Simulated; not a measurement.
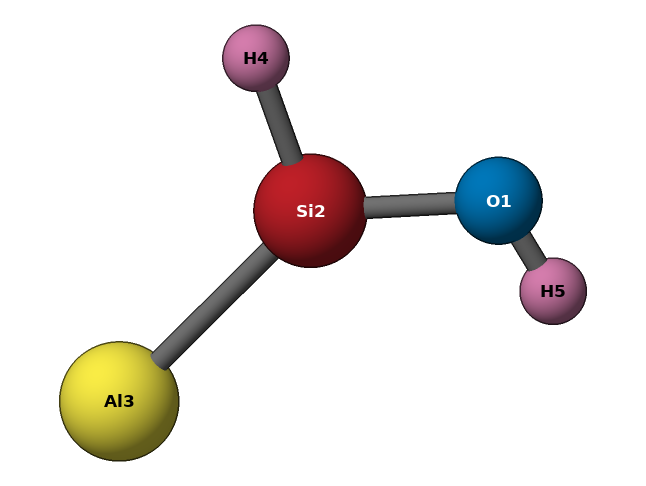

The questions are on Mulliken charges. The species is neutral and a spin doublet. The geometry was computed by an optimisation with PBE-D4/def2-SVP. No frequency run is at hand to confirm it as a minimum. Properties computed with UKS PBE-D4/def2-SVP.

Which atom carries the highest charge (most positive or least negative)?

H5 (0.19 e).

And the lowest?

O1 (−0.34 e).

List the Mulliken charges.

```
atom  value (e)
  O1      −0.34
 Si2       0.09
 Al3       0.11
  H4      −0.05
  H5       0.19
```

Mulliken values depend strongly on the basis set and can even reverse the polarity of a bond.

Time and hardware: the run behind this (5 atoms in its input) took 19 s (wall time) on 2 threads of Arm Neoverse V2. The host was shared, so the time is rough. The program was a development build.
